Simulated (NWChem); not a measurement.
**Energy and gradient calculation, with input and output: AlCl2F (part 1 of 4)**

System: AlCl2F, SMILES [F][Al]([Cl])[Cl].
Method: B3LYP/6-31G*, RKS (NWChem 7.3.0).

The geometry comes from this level: PBE0-D4/def2-TZVP.

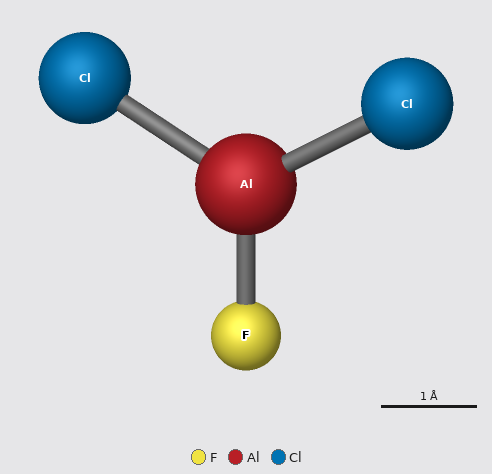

Fig. 1: The input geometry (ball-and-stick view, seen at a tilt). Sticks mark near contacts. Bond lengths as drawn: Al–Cl 2.06 Å and Al–F 1.63 Å.

Input file:
```
start calc
memory 2200 mb
charge 0

geometry units angstrom noautosym nocenter noautoz
 F     0.087420    0.388220    1.682350
 Al    0.004800    0.021530    0.093600
 Cl    1.223040   -1.463690   -0.663450
 Cl   -1.315270    1.053930   -1.112510
end

basis
 F library 6-31G*
 Al library 6-31G*
 Cl library 6-31G*
end

dft
 xc b3lyp
 grid xfine
 convergence energy 1e-08
 iterations 100
 mulliken
 print medium
end

task dft gradient
```

Hardware: 1 thread of AMD EPYC (Zen 2), 32 GiB of memory available, shared host.

Command:
```bash
nwchem calc.nw > calc.out
```

Output:
```
Northwest Computational Chemistry Package (NWChem) 7.3.0
             --------------------------------------------------------

           Job information
           ---------------

    nwchem branch   = 7.3.0
    use scalapack   = T
    input           = calc.nw
    prefix          = calc.
    data base       = ./calc.db
    status          = startup
    nproc           =        1

           Memory information
           ------------------

    heap     =     72089598 doubles =      550.0 Mbytes
    stack    =     72089595 doubles =      550.0 Mbytes
    global   =    144179200 doubles =     1100.0 Mbytes (distinct from heap & stack)
    total    =    288358393 doubles =     2200.0 Mbytes
    verify   = yes
    hardfail = no

           Directory information
           ---------------------

  0 permanent = .
  0 scratch   = .

                                NWChem Input Module
                                -------------------

 Scaling coordinates for geometry "geometry" by  1.889725989
 (inverse scale =  0.529177249)

                             Geometry "geometry" -> ""
                             -------------------------

 Output coordinates in angstroms (scale by  1.889725989 to convert to a.u.)

  No.       Tag          Charge          X              Y              Z
 ---- ---------------- ---------- -------------- -------------- --------------
    1 F                    9.0000     0.08742000     0.38822000     1.68235000
    2 Al                  13.0000     0.00480000     0.02153000     0.09360000
    3 Cl                  17.0000     1.22304000    -1.46369000    -0.66345000
    4 Cl                  17.0000    -1.31527000     1.05393000    -1.11251000

      Atomic Mass
      -----------

      F                 18.998400
      Al                26.981540
      Cl                34.968850

 Effective nuclear repulsion energy (a.u.)     244.2953794460

            Nuclear Dipole moment (a.u.)
            ----------------------------
        X                 Y               Z
 ---------------- ---------------- ----------------
    -1.3582027598    -6.0320998418   -26.1412787986

            XYZ format geometry
            -------------------
     4
 geometry
 F                     0.08742000     0.38822000     1.68235000
 Al                    0.00480000     0.02153000     0.09360000
 Cl                    1.22304000    -1.46369000    -0.66345000
 Cl                   -1.31527000     1.05393000    -1.11251000

 ==============================================================================
                                internuclear distances
 ------------------------------------------------------------------------------
       center one      |      center two      | atomic units |  angstroms
 ------------------------------------------------------------------------------
    2 Al               |   1 F                |     3.08518  |     1.63261
    3 Cl               |   2 Al               |     3.90177  |     2.06473
    4 Cl               |   2 Al               |     3.90179  |     2.06474
 ------------------------------------------------------------------------------
                         number of included internuclear distances:          3
 ==============================================================================

 ==============================================================================
                                 internuclear angles
 ------------------------------------------------------------------------------
        center 1       |       center 2       |       center 3       |  degrees
 ------------------------------------------------------------------------------
    1 F                |   2 Al               |   3 Cl               |   119.24
    1 F                |   2 Al               |   4 Cl               |   119.24
    3 Cl               |   2 Al               |   4 Cl               |   121.51
 ------------------------------------------------------------------------------
                            number of included internuclear angles:          3
 ==============================================================================

                      Basis "ao basis" -> "" (cartesian)
                      -----
  [basis functions not shown]

 Summary of "ao basis" -> "" (cartesian)
 ------------------------------------------------------------------------------
       Tag                 Description            Shells   Functions and Types
 ---------------- ------------------------------  ------  ---------------------
 F                           6-31G*                  6       15   3s2p1d
 Al                          6-31G*                  8       19   4s3p1d
 Cl                          6-31G*                  8       19   4s3p1d

                                 NWChem DFT Module
                                 -----------------

 Summary of "ao basis" -> "ao basis" (cartesian)
 ------------------------------------------------------------------------------
       Tag                 Description            Shells   Functions and Types
 ---------------- ------------------------------  ------  ---------------------
 F                           6-31G*                  6       15   3s2p1d
 Al                          6-31G*                  8       19   4s3p1d
 Cl                          6-31G*                  8       19   4s3p1d

  Caching 1-el integrals
  itol2e modified to match energy
  convergence criterion.
  tol_rho modified to match energy
  convergence criterion.

            General Information
            -------------------
          SCF calculation type: DFT
          Wavefunction type:  closed shell.
          No. of atoms     :     4
          No. of electrons :    56
           Alpha electrons :    28
            Beta electrons :    28
          Charge           :     0
          Spin multiplicity:     1
          Use of symmetry is: off; symmetry adaption is: off
          Maximum number of iterations: 100
          AO basis - number of functions:    72
                     number of shells:    30
          Convergence on energy requested:  1.00D-08
          Convergence on density requested:  1.00D-05
          Convergence on gradient requested:  5.00D-04

              XC Information
              --------------
                         B3LYP Method XC Potential
                     Hartree-Fock (Exact) Exchange  0.200
                        Slater Exchange Functional  0.800 local
                    Becke 1988 Exchange Functional  0.720 non-local
              Lee-Yang-Parr Correlation Functional  0.810
                  VWN I RPA Correlation Functional  0.190 local

             Grid Information
             ----------------
          Grid used for XC integration:  xfine
          Radial quadrature: Mura-Knowles
          Angular quadrature: Lebedev.
          Tag              B.-S. Rad. Rad. Pts. Rad. Cut. Ang. Pts.
          ---              ---------- --------- --------- ---------
          F                   0.50      100          10.0      1454
          Al                  1.25      125           8.0      1454
          Cl                  1.00      125          11.0      1454
          Grid pruning is: on
          Number of quadrature shells:   475
          Spatial weights used:  Erf1

          Convergence Information
          -----------------------
          Convergence aids based upon iterative change in
          total energy or number of iterations.
          Levelshifting, if invoked, occurs when the
          HOMO/LUMO gap drops below (HL_TOL):  1.00D-02
          DIIS, if invoked, will attempt to extrapolate
          using up to (NFOCK): 10 stored Fock matrices.

                    Damping( 0%)  Levelshifting(0.5)       DIIS
                  --------------- ------------------- ---------------
          dE  on:    start            ASAP                start
          dE off:    2 iters        100 iters           100 iters

      Screening Tolerance Information
      -------------------------------
          Density screening/tol_rho:  1.00D-11
          AO Gaussian exp screening on grid/accAOfunc:  18
          CD Gaussian exp screening on grid/accCDfunc:  20
          XC Gaussian exp screening on grid/accXCfunc:  20
          Schwarz screening/accCoul:  1.00D-09

      Superposition of Atomic Density Guess
      -------------------------------------

 Sum of atomic energies:       -1260.13214816

      Non-variational initial energy
      ------------------------------

 Total energy =   -1260.646305
 1-e energy   =   -2232.653571
 2-e energy   =     727.711887
 HOMO         =      -0.454539
 LUMO         =      -0.035719

   Time after variat. SCF:      0.5

     ---------------------------------------------
      Total Density - Mulliken Population Analysis
     ---------------------------------------------

    Atom       Charge   Shell Charges
 -----------   ------   -------------------------------------------------------
    1 F    9     9.69   2.00  1.00  3.52  0.85  2.22  0.11
    2 Al  13    11.53   2.00  2.00  5.97  0.60  0.63  0.08  0.08  0.18
    3 Cl  17    17.39   2.00  2.00  5.98  1.37  3.71  0.55  1.76  0.01
    4 Cl  17    17.39   2.00  2.00  5.98  1.37  3.71  0.55  1.76  0.01
   Time prior to 1st pass:      0.5

 Grid_pts file          = ./calc.gridpts.0
 Record size in doubles =  12289        No. of grid_pts per rec  =   3070
 Max. records in memory =    249        Max. recs in file   = *********

           Memory utilization after 1st SCF pass:
           Heap Space remaining (MW):       35.47            35471678
          Stack Space remaining (MW):       72.09            72089068

   convergence    iter        energy       DeltaE   RMS-Dens  Diis-err    time
 ---------------- ----- ----------------- --------- --------- ---------  ------
 d= 0,ls=0.0,diis     1  -1262.8010078424 -1.51D+03  2.32D-02  8.91D-01     1.9
 d= 0,ls=0.0,diis     2  -1262.7357354077  6.53D-02  1.23D-02  1.59D+00     3.2
 d= 0,ls=0.0,diis     3  -1262.8757188231 -1.40D-01  2.43D-03  5.88D-02     4.5
 d= 0,ls=0.0,diis     4  -1262.8793098741 -3.59D-03  1.32D-03  7.82D-03     5.8
 d= 0,ls=0.0,diis     5  -1262.8804272769 -1.12D-03  1.59D-04  9.83D-05     7.2
  Resetting Diis
 d= 0,ls=0.0,diis     6  -1262.8804406049 -1.33D-05  3.43D-05  5.22D-06     8.6
 d= 0,ls=0.0,diis     7  -1262.8804412674 -6.63D-07  7.31D-06  1.23D-07    10.1
 d= 0,ls=0.0,diis     8  -1262.8804412650  2.39D-09  3.48D-06  1.85D-07    11.5

         Total DFT energy =    -1262.880441265026
      One electron energy =    -2234.554582047158
           Coulomb energy =      813.191082037513
    Exchange-Corr. energy =      -85.812320701331
 Nuclear repulsion energy =      244.295379445950

 Numeric. integr. density =       55.999999979244

     Total iterative time =     11.0s

                       DFT Final Molecular Orbital Analysis
                       ------------------------------------

 Vector    1  Occ=2.000000D+00  E=-1.015569D+02
              MO Center=  1.1D+00, -1.3D+00, -6.9D-01, r^2= 6.2D-01
   Bfn.  Coefficient  Atom+Function         Bfn.  Coefficient  Atom+Function
  ----- ------------  ---------------      ----- ------------  ---------------
    35      0.970813  3 Cl s                 54      0.222554  4 Cl s

 Vector    2  Occ=2.000000D+00  E=-1.015569D+02
              MO Center= -1.2D+00,  9.3D-01, -1.1D+00, r^2= 6.2D-01
   Bfn.  Coefficient  Atom+Function         Bfn.  Coefficient  Atom+Function
  ----- ------------  ---------------      ----- ------------  ---------------
    54      0.970813  4 Cl s                 35     -0.222555  3 Cl s

 Vector    3  Occ=2.000000D+00  E=-5.613860D+01
              MO Center=  4.8D-03,  2.2D-02,  9.4D-02, r^2= 5.5D-03
   Bfn.  Coefficient  Atom+Function         Bfn.  Coefficient  Atom+Function
  ----- ------------  ---------------      ----- ------------  ---------------
    16      0.996815  2 Al s                 21     -0.026747  2 Al s

 Vector    4  Occ=2.000000D+00  E=-2.469290D+01
              MO Center=  8.7D-02,  3.9D-01,  1.7D+00, r^2= 1.2D-02
   Bfn.  Coefficient  Atom+Function         Bfn.  Coefficient  Atom+Function
  ----- ------------  ---------------      ----- ------------  ---------------
     1      0.992967  1 F  s

 Vector    5  Occ=2.000000D+00  E=-9.475833D+00
              MO Center=  2.4D-01, -4.9D-01, -8.4D-01, r^2= 3.1D+00
   Bfn.  Coefficient  Atom+Function         Bfn.  Coefficient  Atom+Function
  ----- ------------  ---------------      ----- ------------  ---------------
    36      0.801221  3 Cl s                 55     -0.635027  4 Cl s
    35     -0.223058  3 Cl s                 54      0.176792  4 Cl s
    40      0.058967  3 Cl s                 59     -0.046711  4 Cl s

 Vector    6  Occ=2.000000D+00  E=-9.475828D+00
              MO Center= -3.4D-01,  8.3D-02, -9.4D-01, r^2= 3.1D+00
   Bfn.  Coefficient  Atom+Function         Bfn.  Coefficient  Atom+Function
  ----- ------------  ---------------      ----- ------------  ---------------
    55      0.801247  4 Cl s                 36      0.635060  3 Cl s
    54     -0.223058  4 Cl s                 35     -0.176791  3 Cl s
    59      0.059075  4 Cl s                 40      0.046847  3 Cl s

 Vector    7  Occ=2.000000D+00  E=-7.236131D+00
              MO Center=  4.3D-02, -2.9D-01, -8.7D-01, r^2= 3.3D+00
   Bfn.  Coefficient  Atom+Function         Bfn.  Coefficient  Atom+Function
  ----- ------------  ---------------      ----- ------------  ---------------
    38      0.522106  3 Cl py                56     -0.433674  4 Cl px
    37     -0.430074  3 Cl px                58     -0.389563  4 Cl pz
    57      0.341120  4 Cl py                39      0.259662  3 Cl pz

 Vector    8  Occ=2.000000D+00  E=-7.236115D+00
              MO Center= -1.4D-01, -1.2D-01, -9.0D-01, r^2= 3.3D+00
   Bfn.  Coefficient  Atom+Function         Bfn.  Coefficient  Atom+Function
  ----- ------------  ---------------      ----- ------------  ---------------
    38      0.486415  3 Cl py                56      0.464521  4 Cl px
    58      0.419903  4 Cl pz                37     -0.400052  3 Cl px
    57     -0.364635  4 Cl py                39      0.244190  3 Cl pz

 Vector    9  Occ=2.000000D+00  E=-7.231887D+00
              MO Center=  5.3D-02, -3.0D-01, -8.7D-01, r^2= 3.3D+00
   Bfn.  Coefficient  Atom+Function         Bfn.  Coefficient  Atom+Function
  ----- ------------  ---------------      ----- ------------  ---------------
    37      0.515055  3 Cl px                38      0.494283  3 Cl py
    56      0.476306  4 Cl px                57      0.456908  4 Cl py
    39     -0.140783  3 Cl pz                58     -0.130148  4 Cl pz

 Vector   10  Occ=2.000000D+00  E=-7.231873D+00
              MO Center= -1.5D-01, -1.1D-01, -9.1D-01, r^2= 3.3D+00
   Bfn.  Coefficient  Atom+Function         Bfn.  Coefficient  Atom+Function
  ----- ------------  ---------------      ----- ------------  ---------------
    56     -0.515196  4 Cl px                57     -0.494212  4 Cl py
    37      0.476246  3 Cl px                38      0.457040  3 Cl py
    58      0.140777  4 Cl pz                39     -0.130179  3 Cl pz

 Vector   11  Occ=2.000000D+00  E=-7.231078D+00
              MO Center=  2.1D-01, -4.6D-01, -8.4D-01, r^2= 3.2D+00
   Bfn.  Coefficient  Atom+Function         Bfn.  Coefficient  Atom+Function
  ----- ------------  ---------------      ----- ------------  ---------------
    39      0.700881  3 Cl pz                58     -0.497694  4 Cl pz
    57     -0.333773  4 Cl py                37      0.293902  3 Cl px
    56      0.184182  4 Cl px                38     -0.106621  3 Cl py

 Vector   12  Occ=2.000000D+00  E=-7.231072D+00
              MO Center= -3.0D-01,  4.6D-02, -9.3D-01, r^2= 3.2D+00
   Bfn.  Coefficient  Atom+Function         Bfn.  Coefficient  Atom+Function
  ----- ------------  ---------------      ----- ------------  ---------------
    58      0.607648  4 Cl pz                39      0.571732  3 Cl pz
    57      0.410017  4 Cl py                37      0.241451  3 Cl px
    56     -0.227282  4 Cl px                38     -0.088756  3 Cl py

 Vector   13  Occ=2.000000D+00  E=-4.223533D+00
              MO Center=  4.8D-03,  2.1D-02,  9.3D-02, r^2= 1.3D-01
   Bfn.  Coefficient  Atom+Function         Bfn.  Coefficient  Atom+Function
  ----- ------------  ---------------      ----- ------------  ---------------
    17      1.023264  2 Al s                 16     -0.261568  2 Al s
    21      0.071284  2 Al s
```

Run time: the NWChem run behind this (4 atoms in its input) took 17 s of wall time on one thread of AMD EPYC 7R32 (Zen 2). The machine was shared with other jobs, which can slow a run.
